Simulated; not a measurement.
## NaHgF3 (built on the sites of a database entry of KHgF3): relaxing the cell for a phonon run

Wanted: the relaxed cell of NaHgF3 (built on the sites of a database entry of KHgF3).

Main program and level: unnamed code; DFT PBEsol, scalar-relativistic, plane waves, norm-conserving pseudopotentials.

The structure was built from a prototype and need not be the compound's stable phase.

## 1. The starting structure

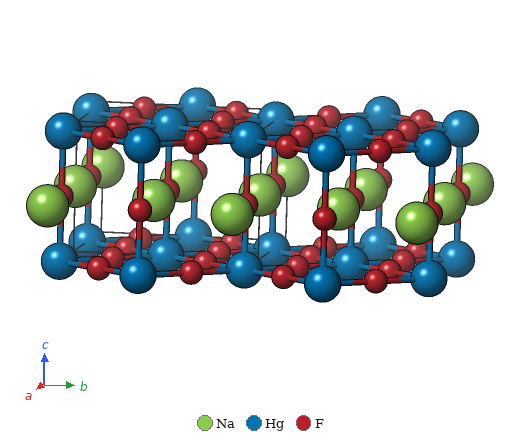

Start, viewed slightly off an axis; sodium green, mercury blue, fluorine red. 2×2×1 cells are drawn. This picture shows the conventional cell, with its axes. Some periodic images of atoms are drawn too.

## 2. A coarse first look

First a cheap look: the gap decides the mesh and the occupations, the pressure tells how far the cell has to move.

Contents of input.yaml:

```yaml
crystal:
  lattice:
    - [2.77725, -2.81308, 0.0]
    - [2.77725, 2.81308, 0.0]
    - [0.0, 0.0, 3.94638]
  atoms:
    - { symbol: Na, position: [0.0, 0.0, 0.5] }
    - { symbol: Hg, position: [0.5, 0.5, 0.0] }
    - { symbol: F, position: [0.5, 0.5, 0.5] }
    - { symbol: F, position: [0.5, 0.0, 0.0] }
    - { symbol: F, position: [0.0, 0.5, 0.0] }
kpoints:
  mp_grid: { grid: [4, 4, 4] }
hamiltonian:
  xc: pbesol
  pseudopotentials: { kind: nc }
scf:
  occupations: { method: gaussian, width: 0.1 }
output:
  forces: true
  stress: true
  eigenvalues: true
```

The run is started by

```console
dft run input.yaml --threads 4 --pin off --max-ram 14336MiB --backend cpu --events-out ev --progress --plain --runs-dir out
```

Numbers of over 12 decimals in the logs are rounded to 6 here.

The log of the run:

```text
Engine: dft, x86_64-unknown-linux-gnu
Pseudopotentials: kind: nc
Pseudopotential: Na, nc, valence charge 9, recommended cutoff 1197.300995 eV (normal), Na.nc.paw (PseudoDojo's, or run here from an input of PseudoDojo's: the run reads no file of this project's for it)
[...]
k-point 0: bands = [... 21 lower, 4.4337, 4.4793, 5.8034, 5.8093, 10.0989, 15.4854, 18.6183, 18.6200, ... 1 higher]
  k-point 1: bands = [... 21 lower, 5.7449, 5.7537, 5.8063, 7.5193, 11.4334, 15.7157, 17.5473, 19.2593, ... 1 higher]
  k-point 2: bands = [... 21 lower, 5.8089, 6.4634, 6.4709, 8.1911, 13.9643, 13.9940, 18.2094, 20.0143, ... 1 higher]
  k-point 20: bands = [... 21 lower, 6.9190, 6.9284, 11.1419, 11.1634, 15.3020, 17.5106, 17.5597, 17.6069, ... 1 higher]
[key lines of the parts left out:]
SCF converged after 10 iterations
Free energy (F): -7776.880948 eV
Fermi energy:    11.246232 eV
P = ⅓ Tr σ = 56.7354 GPa (567.354 kbar)
```

Run time: 3.9 s. Hardware: 4 threads of Intel Xeon Platinum 8488C (Sapphire Rapids), shared host; peak memory 0.6 GiB; 11 s of CPU time.

This step gave:

```yaml
pressure: 56.74 GPa
volume_per_atom: 12.33 Å³
gap_on_the_k_mesh: 0 eV
```

The coarse mesh shows no gap and a pressure of 56.7 GPa.

## 3. Coarse relaxation

The start is far from rest, so a relaxation with loose tolerances brings it close first.

input.yaml: that of step 2 with these lines changed.

```diff
@@ -12,3 +12,3 @@
 kpoints:
-  mp_grid: { grid: [4, 4, 4] }
+  mp_grid: { grid: [6, 6, 6] }
 hamiltonian:
@@ -22 +22,6 @@
   eigenvalues: true
+relax:
+  adjacent_minimum: "off"
+  f_tol: 0.05
+  max_steps: 80
+  cell: { stress_tol: 0.5 }
```

The log of the run:

```text
[...]
Crystal: 5 atoms, lattice volume = 61.663 Å³
Basis set: ecut = 1197.300995 eV, 5779 PW (Γ), exchange–correlation on 90×90×90 points (8 copies of the dense FFT grid, shifted against one another)
Bands: 30, of which v1, the nominal top of the filled ones, is band 25 counted from 1 (24 counted from 0)
Symmetry: 8 space group operations
[...]
k-points: 52 of 216
[...]
cell:  # Å, volume = 90.3026 Å³
    - [3.158594, -3.186462, 0.0]
    - [3.158594, 3.186462, 0.0]
    - [0.0, 0.0, 4.486086]
  atoms:
    - { symbol: Na, position: [0, 0, 0.5] }
    - { symbol: Hg, position: [0.500000, 0.500000, 0.0] }
    - { symbol: F, position: [0.500000, 0.500000, 0.5] }
    - { symbol: F, position: [0.5, -2.7755575615628914e-17, 0.0] }
    - { symbol: F, position: [-2.7755575615628914e-17, 0.5, 0.0] }
[key lines of the parts left out:]
SCF converged after 4 iterations
Free energy (F): -7780.376054 eV
Fermi energy:    3.923485 eV
P = ⅓ Tr σ = 0.0354 GPa (0.354 kbar)
```

Run time: 61 s. Hardware: 4 threads; peak memory 0.95 GiB.

Relaxation path:

| step | energy less that of the first step (eV) | largest force component (eV/Å) | pressure (GPa) | volume (Å³) |
| --- | --- | --- | --- | --- |
| 1 | 0.0000 | 0.0000 | 56.17 | 61.66 |
| 2 | -2.2833 | 0.0000 | 25.23 | 71.05 |
| 3 | -3.2459 | 0.0000 | 7.23 | 81.09 |
| 4 | -3.3732 | 0.0000 | 1.37 | 85.95 |
| 5 | -3.3786 | 0.0000 | 0.07 | 87.17 |
| 6* | -3.4711 | 0.0000 | 2.29 | 87.17 |
| 7 | -3.4912 | 0.0000 | 0.63 | 89.41 |
| 8 | -3.4931 | 0.0000 | 0.04 | 90.30 |
| 9* | -3.4931 | 0.0000 | 0.04 | 90.30 |

Relaxation steps marked * repeat the geometry before them on a plane-wave basis chosen anew for their cell, so energy and pressure can jump there.

The run keeps the 8 symmetry operations that it works with, so distortions that break them were not tested.

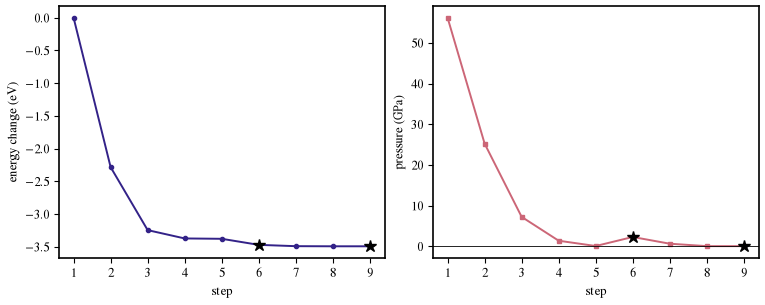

Energy and pressure along the relaxation. Stars mark steps on a basis chosen anew.

```
     cell as run  before  after   change
           a (Å)   3.953  4.487  +13.5 %
           b (Å)   3.953  4.487  +13.5 %
           c (Å)   3.946  4.486  +13.7 %
           γ (°)   90.73  90.50   -0.3 %
volume (Å³/atom)   12.33  18.06  +46.4 %
```

The relaxed structure:

```xyz
5
Lattice="3.1586 -3.1865 0.0000 3.1586 3.1865 0.0000 0.0000 0.0000 4.4861" Properties=species:S:1:pos:R:3 pbc="T T T"
Na    0.0000    0.0000    2.2430
Hg    3.1586    0.0000    0.0000
F     3.1586    0.0000    2.2430
F     1.5793   -1.5932    0.0000
F     1.5793    1.5932    0.0000
```

This step gave:

| Quantity | Value |
| --- | --- |
| pressure | 0.03543 GPa |
| volume per atom | 18.06 Å³ |
| gap on the k-mesh | 0.2316 eV |
| direct gap on mesh | 3.002 eV |

In this step the volume went from 12.33 to 18.06 Å³/atom.

## 4. Bringing the structure to rest

The cell and atoms are relaxed, since residual forces and stress would shift the frequencies.

Contents of input.yaml:

```yaml
crystal:
  lattice:
    - [3.1585942572, -3.1864620418, 0.0]
    - [3.1585942572, 3.1864620418, 0.0]
    - [0.0, 0.0, 4.4860857303]
  atoms:
    - { symbol: Na, position: [0.0, 0.0, 0.5] }
    - { symbol: Hg, position: [0.5, 0.5, 0.0] }
    - { symbol: F, position: [0.5, 0.5, 0.5] }
    - { symbol: F, position: [0.5, 0.0, 0.0] }
    - { symbol: F, position: [0.0, 0.5, 0.0] }
kpoints:
  mp_grid: { grid: [8, 8, 8] }
hamiltonian:
  xc: pbesol
  pseudopotentials: { kind: nc }
scf:
  occupations: { method: gaussian, width: 0.01 }
output:
  forces: true
  stress: true
  eigenvalues: true
relax:
  adjacent_minimum: "off"
  f_tol: 0.005
  max_steps: 80
  cell: { stress_tol: 0.05 }
```

The log of the run:

```text
[...]
Crystal: 5 atoms, lattice volume = 90.303 Å³
Basis set: ecut = 1197.300995 eV, 8445 PW (Γ), exchange–correlation on 108×108×108 points (8 copies of the dense FFT grid, shifted against one another)
Bands: 30, of which v1, the nominal top of the filled ones, is band 25 counted from 1 (24 counted from 0)
[... 1 set-up line as in the run before ...]
[...]
k-points: 105 of 512
[...]
SCF iter   1: F=—  HF=-7788.542628 eV  |F-HF|=—  |Δ(HF+E_count)|=         —  Δρ=1.86e-1  dr2=2.53e1  ethr=3.10e-3  ⟨swp⟩=7.3  Hψ=16154  notcnv=0
[...]
SCF iter  10: F=-7780.375959 eV  HF=-7780.375959 eV  |F-HF|=3.09e-8  |Δ(HF+E_count)|=   7.61e-7  Δρ=5.57e-6  dr2=1.67e-8  ethr=2.00e-10  ⟨swp⟩=14.6  Hψ=19896  notcnv=0
SCF 1 converged in 10 iterations: F = -7780.375959 eV  dr2 = 1.67e-8
relax step   1: F+E_penalty+E_count = -7780.37595942 eV  Δ(F+E_penalty+E_count) = +0.000e0 eV  max|allowed force component| = 9.088e-29 eV/Å  Δτ_max = 0.0000 Å  P = +0.040 GPa  Ω = 90.303 Å³  (10 SCF iters, dr2 threshold 1.00e-7 eV, accepted)
Crystal: 5 atoms, lattice volume = 90.362 Å³
[...]
SCF iter   5: F=-7780.375980 eV  HF=-7780.375980 eV  |F-HF|=2.52e-10  |Δ(HF+E_count)|=   4.25e-9  Δρ=1.64e-6  dr2=2.21e-9  ethr=2.08e-11  ⟨swp⟩=5.6  Hψ=13846  notcnv=0
SCF 2 converged in 5 iterations: F = -7780.375980 eV  dr2 = 2.21e-9
relax step   2: F+E_penalty+E_count = -7780.37597969 eV  Δ(F+E_penalty+E_count) = -2.027e-5 eV  max|allowed force component| = 3.029e-29 eV/Å  Δτ_max = 0.0000 Å  P = +0.002 GPa  Ω = 90.362 Å³  energy of the carried Pulay correction = -1.139e-6 eV  (5 SCF iters, dr2 threshold 1.04e-8 eV, accepted)
[...]
SCF iter   1: F=—  HF=-7780.375895 eV  |F-HF|=—  |Δ(HF+E_count)|=         —  Δρ=3.05e-6  dr2=2.77e-9  ethr=1.47e-7  ⟨swp⟩=5.2  Hψ=28475  notcnv=0
eigensolver tolerance schedule: the retry pair's looser diagonalisation over-reported the residual by 26594.10 of it (diagonalisation noise at an unbounded share of the residual, at the tolerance the schedule requests for it); recorded, not acted on — ethr = c·dr2/N_el stays at c = 1.0e-1
[...]
SCF iter   2: F=—  HF=-7780.375981 eV  |F-HF|=—  |Δ(HF+E_count)|=   8.52e-5  Δρ=1.58e-6  dr2=1.09e-9  ethr=5.55e-12  ⟨swp⟩=4.3  Hψ=10297  notcnv=0
[...]
SCF iter   5: F=-7780.375981 eV  HF=-7780.375981 eV  |F-HF|=5.46e-12  |Δ(HF+E_count)|=  4.91e-11  Δρ=5.25e-7  dr2=3.51e-11  ethr=1.00e-12  ⟨swp⟩=5.1  Hψ=13309  notcnv=0
SCF 3 converged in 5 iterations: F = -7780.375981 eV  dr2 = 3.51e-11
relax step   3: F+E_penalty+E_count = -7780.37598068 eV  Δ(F+E_penalty+E_count) = -9.901e-7 eV  max|allowed force component| = 3.534e-29 eV/Å  Δτ_max = 0.0000 Å  P = +0.002 GPa  Ω = 90.362 Å³  stress off target by 2.52e-2 GPa  SCF on the basis re-selected at this cell (its energy is not comparable with the rows above)  (5 SCF iters)
[...]
SCF converged after 5 iterations
Free energy (F): -7780.375981 eV
[...]
Internal energy: -7780.375981 eV  (E = F + TS)
E sigma→0 (E₀):  -7780.375981 eV
Fermi energy:    3.867585 eV
[...]
--- Stress (GPa, compression-positive) ---
        0.025229       0.000000       0.000000
        0.000000      -0.024489       0.000000
        0.000000       0.000000       0.006329
  P = ⅓ Tr σ = 0.0024 GPa (0.024 kbar)
--- Band table (eV; the first three rows and the last of 105) ---
  k-point 0: bands = [... 21 lower, 0.9349, 0.9716, 0.9762, 0.9839, 3.9831, 8.7652, 13.3000, 13.3263, ... 1 higher]
  k-point 1: bands = [... 21 lower, 0.9631, 1.0155, 1.0416, 1.0463, 4.3030, 8.8361, 12.3904, 13.3455, ... 1 higher]
  k-point 2: bands = [... 21 lower, 0.9689, 1.2249, 1.2319, 1.2910, 5.1437, 8.9218, 11.6610, 13.4923, ... 1 higher]
  k-point 104: bands = [... 21 lower, 1.4607, 1.4621, 3.7506, 3.7511, 9.5200, 9.9640, 11.2125, 11.2329, ... 1 higher]
--- Relaxed structure (2 steps of the walk, 2 accepted, 1 SCFs on fresh bases) ---
[...]
cell:  # Å, volume = 90.3616 Å³
    - [3.160652, -3.185653, 0.0]
    - [3.160652, 3.185653, 0.0]
    - [0.0, 0.0, 4.487235]
  atoms:
    - { symbol: Na, position: [0.0, 0.0, 0.500000] }
    - { symbol: Hg, position: [0.5, 0.5, 0.0] }
    - { symbol: F, position: [0.5, 0.5, 0.500000] }
    - { symbol: F, position: [0.5, 0.0, 0.0] }
    - { symbol: F, position: [0.0, 0.5, 0.0] }
```

It took 47 s on 4 threads; peak memory 1.3 GiB; 2.9 min of CPU time.

Little changed from the start: no atom moved by 0.005 Å and no cell edge by 0.1 %.

This step gave:

```yaml
pressure: 0.002357 GPa
gap_on_the_k_mesh: 0.2320 eV
volume_per_atom: 18.07 Å³
direct_gap_on_mesh: 2.999 eV
```

In this step the volume went from 18.06 to 18.07 Å³/atom.

## 5. Tight relaxation

Phonons need a cell at rest on their own settings, so the relaxation is repeated with tight tolerances on forces and stress, using the mesh and the filling of the phonon run that follows.

input.yaml, the sections that differ from step 4:

```yaml
crystal:
  lattice:
    - [3.1606516325, -3.1856533588, 0.0]
    - [3.1606516325, 3.1856533588, 0.0]
    - [0.0, 0.0, 4.4872353774]
  atoms:
    - { symbol: Na, position: [0.0, 0.0, 0.5] }
    - { symbol: Hg, position: [0.5, 0.5, 0.0] }
    - { symbol: F, position: [0.5, 0.5, 0.5] }
    - { symbol: F, position: [0.5, 0.0, 0.0] }
    - { symbol: F, position: [0.0, 0.5, 0.0] }
relax:
  adjacent_minimum: "off"
  f_tol: 0.001
  max_steps: 60
  cell: { stress_tol: 0.01 }
# kpoints, hamiltonian, scf, output: as in step 4
```

The log of the run:

```text
[...]
Crystal: 5 atoms, lattice volume = 90.362 Å³
Basis set: ecut = 1197.300995 eV, 8445 PW (Γ), exchange–correlation on 108×108×108 points (8 copies of the dense FFT grid, shifted against one another)
Bands: 30, of which v1, the nominal top of the filled ones, is band 25 counted from 1 (24 counted from 0)
[... 1 set-up line as in the run before ...]
[...]
k-points: 105 of 512
[...]
cell:  # Å, volume = 90.3657 Å³
    - [3.172784, -3.173118, 0.0]
    - [3.172784, 3.173118, 0.0]
    - [0.0, 0.0, 4.487939]
  atoms:
    - { symbol: Na, position: [0, 0, 0.500000] }
    - { symbol: Hg, position: [0.500000, 0.500000, 0.0] }
    - { symbol: F, position: [0.500000, 0.500000, 0.500000] }
    - { symbol: F, position: [0.500000, 2.7755575615628914e-17, 0.0] }
    - { symbol: F, position: [2.7755575615628914e-17, 0.500000, 0.0] }
[key lines of the parts left out:]
SCF converged after 6 iterations
Free energy (F): -7780.376036 eV
Fermi energy:    3.867318 eV
P = ⅓ Tr σ = 0.0013 GPa (0.013 kbar)
```

Wall time 53 s (4 threads); peak memory 1.3 GiB; 3.4 min of CPU time.

Step by step:

| step | energy less that of the first step (eV) | largest force component (eV/Å) | pressure (GPa) | volume (Å³) |
| --- | --- | --- | --- | --- |
| 1 | 0.0000 | 0.0000 | 0.00 | 90.36 |
| 2 | 0.0000 | 0.0000 | 0.00 | 90.37 |
| 3 | -0.0001 | 0.0000 | 0.00 | 90.37 |
| 4* | -0.0001 | 0.0000 | 0.00 | 90.37 |

Relaxation steps marked * repeat the geometry before them on a plane-wave basis chosen anew for their cell, so energy and pressure can jump there.

Forces are held to the 8 operations that the run works with; a distortion that breaks them can't arise in this run.

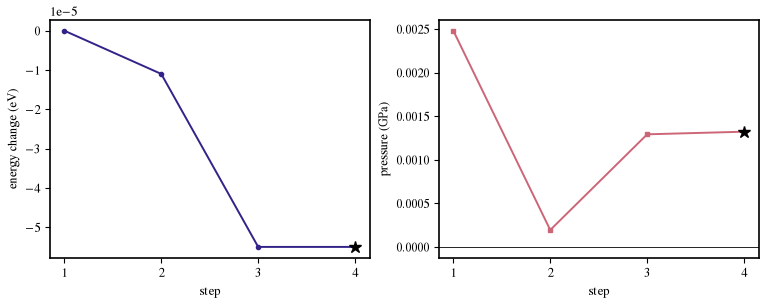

Energy and pressure along the relaxation. Stars mark steps on a basis chosen anew.

| cell as run | before | after | change |
| --- | --- | --- | --- |
| a (Å) | 4.488 | 4.487 | -0.0 % |
| b (Å) | 4.488 | 4.487 | -0.0 % |
| c (Å) | 4.487 | 4.488 | +0.0 % |
| γ (°) | 90.45 | 90.01 | -0.5 % |
| volume (Å³/atom) | 18.07 | 18.07 | +0.0 % |

The relaxed structure:

```
Na Hg F
1.0
     3.17278   -3.17312    0.00000
     3.17278    3.17312    0.00000
     0.00000    0.00000    4.48794
Na Hg F
1 1 3
Direct
  0.00000 0.00000 0.50000
  0.50000 0.50000 0.00000
  0.50000 0.50000 0.50000
  0.50000 0.00000 0.00000
  0.00000 0.50000 0.00000
```

Numbers from this step:

```
pressure           : 0.001322 GPa
gap on the k-mesh  : 0.2317 eV
direct gap on mesh : 3.007 eV
```

The forces vanish by symmetry and the pressure is 0.001 GPa, within the tolerances set. The cell now holds 18.07 Å³/atom. Within 0.01 Å the structure now has space group Pm-3m, not the Cmmm of the start.

## 6. What came out

| Item | Value |
| --- | --- |
| space group after relaxation (within 0.01 Å) | Pm-3m |
| lattice constant a | 4.487 Å |
| lattice constant b | 4.487 Å |
| lattice constant c | 4.487 Å |
| volume per atom | 18.1 Å³ |
| gap on the k-mesh | 0.232 eV |

In words: The forces vanish by symmetry and the pressure is 0.001 GPa, within the tolerances set. The cell now holds 18.07 Å³/atom. Within 0.01 Å the structure now has space group Pm-3m, not the Cmmm of the start. The relaxation keeps the symmetry of its start, so it says nothing on stability against lower symmetry. The relaxed cell left the space group of the starting entry, even within 0.1 Å, so it may not be the phase that the entry, or a measurement on it, describes. Spin-orbit coupling is left out, which can matter for the heavy elements here. The starting cell was built on a prototype and not taken from a measurement, so the phase need not exist.

[Logs are printed without paths, hosts, clocks, repeated set-up lines and the standing remarks that a program may print on its own settings, such as how far it seeks lower states.]

[Hosts, paths, dates, database ids (printed as entryN), source tags and the programs' standing remarks are cut or masked in the printed files.]
